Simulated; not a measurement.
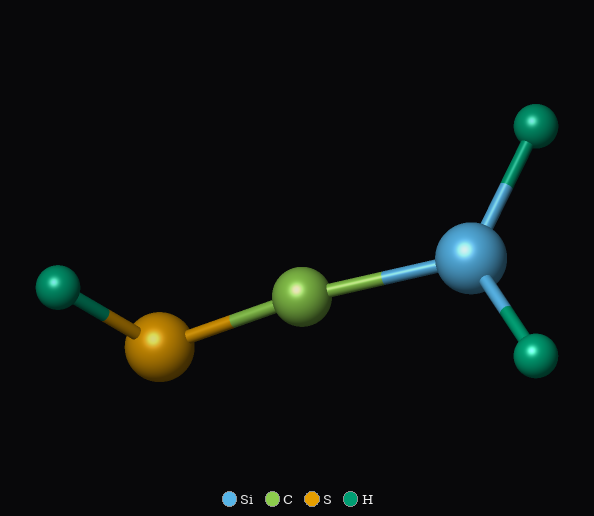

Charge +1, singlet. The computed structure is the end point of a PBE0-D4/def2-TZVP optimisation. No frequency run is at hand to confirm it as a minimum. Level of theory: RKS PBE0-D4/def2-TZVPP.

Predict the main results.

The species is CH₃SSi⁺.
- HOMO energy (Kohn–Sham orbital): −12.82 eV
- LUMO energy (Kohn–Sham orbital): −8.86 eV
- HOMO–LUMO gap: 3.96 eV

The PBE0-D4/def2-TZVPP run behind this (6 atoms in its input) took 1.4 s of wall time on 2 threads of Arm Neoverse V2. The host was shared, and the program was a development build.
